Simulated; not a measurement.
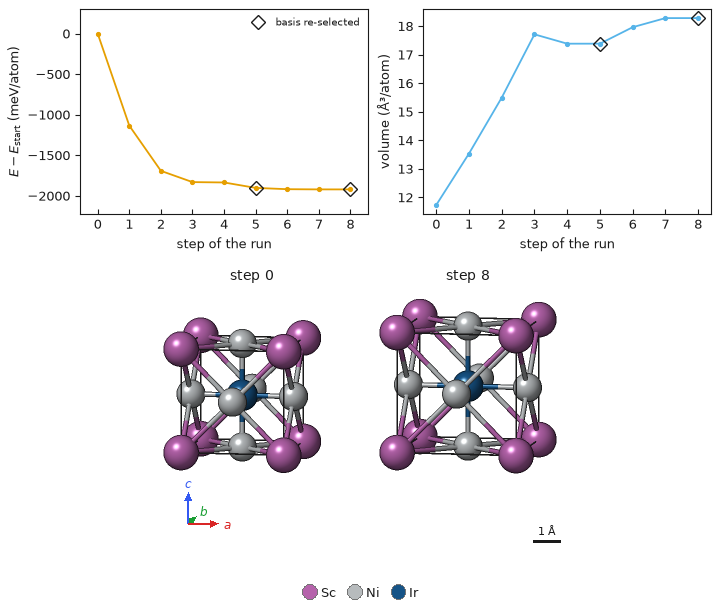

First and last geometry of a relaxation of crystalline ScNi₃Ir (built on the cubic perovskite type) (coarse preliminary run), with the history of the run. The picture is a ball-and-stick view of the cell of the calculation, seen slightly off an axis.

Case: cubic perovskite type (Pm-3m, No. 221).

The calculation used DFT PBE, scalar-relativistic, plane waves, PAW. (plane-wave cutoff 420 eV; k-point mesh 4 × 4 × 4; occupations gaussian; smearing width 0.1 eV; no spin polarisation; cell and atoms relaxed; force threshold 0.04 eV/Å; at most 70 steps)

Read the history and describe the run.

It converged. No atom moves by more than 0.005 Å relative to the cell. The drawn cell changes as follows: a = b = c 3.886 → 4.505 Å (+15.9 %); the volume changes by +55.8 %. Among the contacts that change: Ni–Sc 2.748 → 3.185 Å, Ir–Ni 1.943 → 2.252 Å. The space group stays Pm-3m (No. 221). Over 6 accepted moves (8 points after the start) the energy falls by 1920 meV per atom. All forces vanish by symmetry, so only the cell relaxes. The pressure goes from 140.51 to 0.21 GPa. The SCF was repeated twice at an unchanged geometry on a basis and grid sized afresh for the cell, which shifted the energy by 66.9 meV per atom at most. Cost: 27 s on 1 thread of Arm Neoverse V1, on a shared host, peak memory 0.4 GiB.

```csv
step,"E − E(0), meV/atom","pressure, GPa","volume, Å³/atom",note
0,0.00,140.51,11.736,
1,-1134.61,69.07,13.537,
2,-1691.49,26.19,15.497,
3,-1830.20,-3.97,17.714,
4,-1834.68,-0.15,17.387,
5,-1901.55,6.79,17.387,"same geometry, new basis"
6,-1917.62,2.39,17.964,
7,-1920.05,0.27,18.283,
8,-1920.29,0.21,18.283,"same geometry, new basis"
```

Limits of the set-up: the k-point mesh may be coarse for a cell with partly filled bands; an element that often carries a moment was run without spin polarisation.
